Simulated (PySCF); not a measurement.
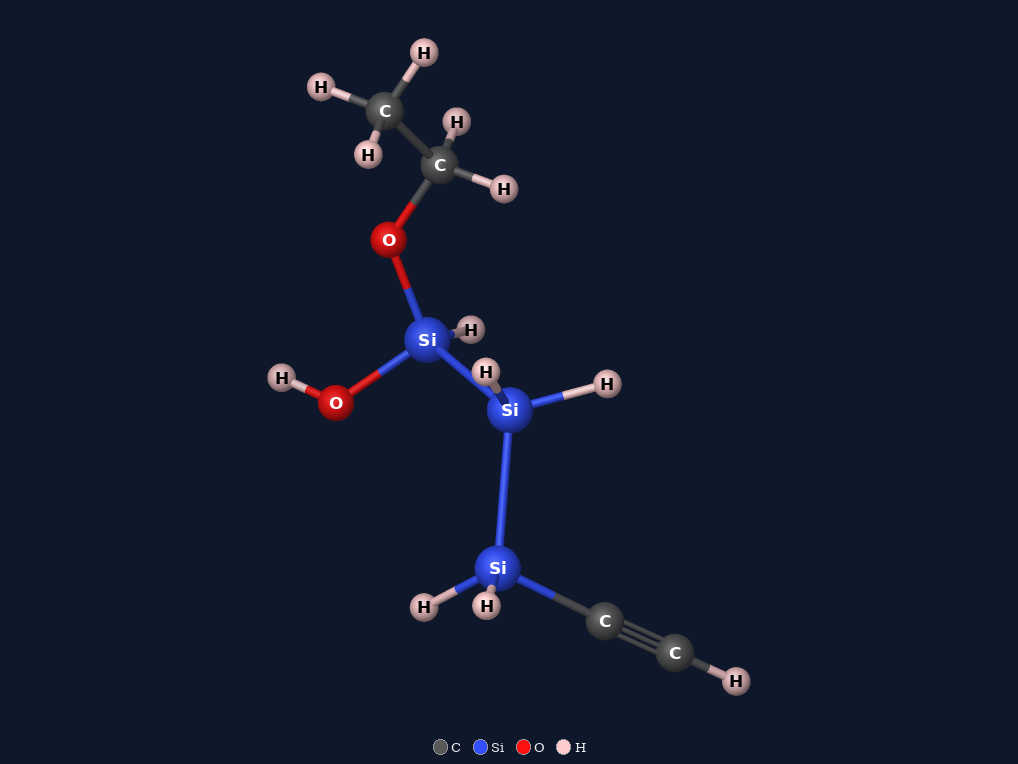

Computed geometry: GFN2-xTB optimisation. No frequency run is at hand to confirm it as a minimum. Properties computed with PBE0/pcSseg-1, gas phase (PySCF 2.14.0).

Computed properties:

The species is C4H12O2Si3 (`C#C[SiH2][SiH2][Si@@H](O)OCC`).
- dipole moment: 2.05 D
- HOMO energy (Kohn–Sham orbital): −7.55 eV
- LUMO energy (Kohn–Sham orbital): −0.57 eV
- HOMO–LUMO gap: 6.98 eV

The geometry is semi-empirical. Around Si such bond lengths and angles can be off by a tenth of an ångström or more and by several degrees, and values that hang on the shape move with them.

Time and hardware: the PBE0/pcSseg-1 NMR shielding run behind this (21 atoms in its input) took 1.9 min of wall time on one thread of Arm Neoverse N1, with a peak memory of 1.1 GiB. The host was shared with other jobs.
